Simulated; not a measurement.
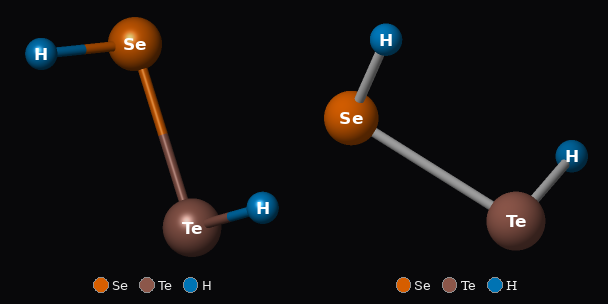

Figure made from data computed with an electronic-structure code.

Two views of one molecule.

Q: Count the atoms of each element.

A: H₂SeTe, 4 atoms: 2 hydrogen, 1 selenium and 1 tellurium.

Q: Write the SMILES.

A: [SeH][TeH]

Q: Count the bonded pairs by element.

A: 1 Se–Te, 1 Se–H, 1 Te–H.

The PBE0-D4/def2-TZVP relaxation behind this (4 atoms in its input) took 12 s (wall time) on 2 threads of Arm Neoverse V1. The host was shared with other jobs. The program was a development build.
